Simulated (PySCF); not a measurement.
**Run report: C4H9B, NMR shielding calculation**

The run: NMR shielding calculation of C4H9B, SMILES BCCC=C. Method and program: GIAO PBE0/pcSseg-1 NMR shielding, non-relativistic, gas phase (PySCF 2.14.0).

The run did not end well. The geometry comes from this level: GFN2-xTB.

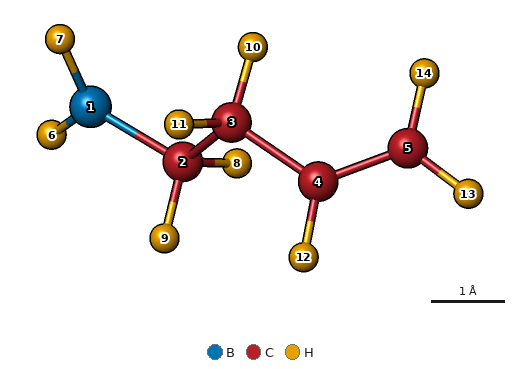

The input geometry (ball-and-stick view, seen at a tilt; atoms are numbered from 1 in the order of the input).

### Input
```
{"job": {"kind": "nmr", "xc": "PBE0", "basis": "pcSseg-1", "pop": true, "scf": {"diis": false, "conv": 0.001, "max_cycle": 78}}, "charge": 0, "multiplicity": 1}
B     -2.303171     0.681514     0.603307
C     -1.112374     0.062612    -0.205507
C      0.217270    -0.117819     0.542648
C      1.261595    -0.717247    -0.343764
C      2.395305    -0.128567    -0.674867
H     -3.331194     0.833898     0.066145
H     -2.185783     0.987886     1.725358
H     -0.929563     0.678637    -1.093474
H     -1.422721    -0.907026    -0.611751
H      0.560947     0.846811     0.919696
H      0.054085    -0.777202     1.399547
H      1.024443    -1.698512    -0.737546
H      3.115570    -0.594102    -1.326522
H      2.654913     0.848646    -0.300371
```

The first line tells a small driver script what to run in PySCF; the rest is the geometry in Å.

Run on 1 CPU thread, shared host.

Launched with:
```bash
OMP_NUM_THREADS=1 python <driver script> task.json out
```

### Log
```
final grid: 104392 points
cycle   1  E = -182.3398718020  dE =  2.984e-01  |g| = 3.617e-01  |ddm| = 3.092e+00
cycle   2  E = -182.3421271222  dE = -2.255e-03  |g| = 3.630e-01  |ddm| = 6.353e-01
cycle   3  E = -182.3375248128  dE =  4.602e-03  |g| = 3.938e-01  |ddm| = 6.224e-01
cycle   4  E = -182.3284624020  dE =  9.062e-03  |g| = 4.288e-01  |ddm| = 6.851e-01
cycle   5  E = -182.3163039370  dE =  1.216e-02  |g| = 4.897e-01  |ddm| = 7.616e-01
cycle   6  E = -182.2918306794  dE =  2.447e-02  |g| = 5.644e-01  |ddm| = 8.956e-01
cycle   7  E = -182.2495588777  dE =  4.227e-02  |g| = 7.101e-01  |ddm| = 1.063e+00
cycle   8  E = -182.1430880153  dE =  1.065e-01  |g| = 9.230e-01  |ddm| = 1.418e+00
cycle   9  E = -181.9005171251  dE =  2.426e-01  |g| = 1.366e+00  |ddm| = 1.889e+00
cycle  10  E = -181.2789373568  dE =  6.216e-01  |g| = 1.979e+00  |ddm| = 3.031e+00
[... 58 cycles left out ...]
cycle  69  E = 29.6226194566  dE = -1.458e+01  |g| = 1.747e+01  |ddm| = 2.044e+01
cycle  70  E = 44.1996284216  dE =  1.458e+01  |g| = 1.961e+01  |ddm| = 2.044e+01
cycle  71  E = 29.6226194566  dE = -1.458e+01  |g| = 1.747e+01  |ddm| = 2.044e+01
cycle  72  E = 44.1996284216  dE =  1.458e+01  |g| = 1.961e+01  |ddm| = 2.044e+01
cycle  73  E = 29.6226194566  dE = -1.458e+01  |g| = 1.747e+01  |ddm| = 2.044e+01
cycle  74  E = 44.1996284216  dE =  1.458e+01  |g| = 1.961e+01  |ddm| = 2.044e+01
cycle  75  E = 29.6226194566  dE = -1.458e+01  |g| = 1.747e+01  |ddm| = 2.044e+01
cycle  76  E = 44.1996284216  dE =  1.458e+01  |g| = 1.961e+01  |ddm| = 2.044e+01
cycle  77  E = 29.6226194566  dE = -1.458e+01  |g| = 1.747e+01  |ddm| = 2.044e+01
cycle  78  E = 44.1996284216  dE =  1.458e+01  |g| = 1.961e+01  |ddm| = 2.044e+01
SCF not converged, last energy = 44.1996284216
```

### Outcome

```json
{"quantity": "outcome", "value": "not converged"}
{"quantity": "total energy", "value": "44.199628 hartree"}
{"quantity": "HOMO", "value": "−94.08 eV"}
{"quantity": "LUMO", "value": "−92.91 eV"}
{"quantity": "dipole moment", "value": "343.94 D"}
{"quantity": "wall time", "value": "35 s"}
{"quantity": "peak memory", "value": "0.58 GiB"}
```

### Diagnosis

Some settings of this run were drawn to be unusual or wrong. The run did not converge. At least one of its steps failed, so the values that rest on that step are not results.

Hardware used: one thread of Arm Neoverse V1. The machine was shared with other jobs.
